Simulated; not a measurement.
# Abstraction of Br: C2H3BrO + CHBrF → C2H3O + CHBr2F

Species: C2H3BrO (acetyl bromide) `CC(=O)Br`, singlet; CHBrF `F[CH]Br`, doublet; C2H3O (acetyl radical) `C[C]=O`, doublet; CHBr2F (dibromofluoromethane) `FC(Br)Br`, singlet. A radical takes Br: the energy is the difference in strength between two C–Br bonds in different surroundings.

Shapes, held fixed at every level: PBE0-D4/def2-TZVP. Programs: an electronic-structure code. The zero-point and thermal change to 298 K, harmonic and unscaled (PBE0-D4/def2-TZVP), is +0.3 kJ/mol.

```tsv
level	kind	ΔH(298 K) (kJ/mol)	less CCSD(T)/def2-TZVPP
HF/def2-SVP	Hartree–Fock	+32.4	+16.1
B3LYP-D4/def2-TZVPP	global hybrid	+25.0	+8.7
BHLYP-D4/def2-TZVPP	global hybrid	+21.8	+5.5
wB97M-V/def2-TZVPP	range-separated hybrid	+15.4	-0.9
MP2/def2-SVP	perturbation theory	+21.9	+5.6
CCSD(T)/def2-SVP	coupled cluster or CI	+22.4	+6.1
CCSD/def2-SVP	coupled cluster or CI	+21.9	+5.6
CCSD(T)/def2-TZVPP	coupled cluster or CI	+16.3	0.0
```

The highest level, CCSD(T)/def2-TZVPP, gives ΔH(298 K) = +16.3 kJ/mol; the levels span +15.4 to +32.4. The column of differences is taken from that level and isn't an error. No measured value is set beside it here. Open shells run unrestricted unless RO is named. Relativity is left out for Br unless named. Correlated rows may include outer-core shells of Br, which these sets cover unevenly.

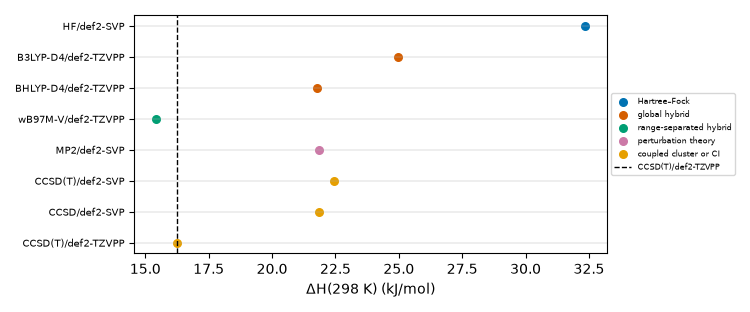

The values of the table, level by level.

Run times: 24 timed runs behind this (inputs of 4 to 7 atoms) took 1.7 to 59 s of wall time each (median 4.7 s), on 2 to 4 threads of Arm Neoverse V1 or Intel Xeon Platinum 8375C (where recorded). For example: BHLYP-D4/def2-TZVPP single point (4 runs), 1.7 to 2.1 s each; PBE0-D4/def2-TZVP vibrational analysis (4 runs), 39 to 59 s each. Each time covers all that its run computed. Some hosts were shared, so the times are rough. The program was a development build.
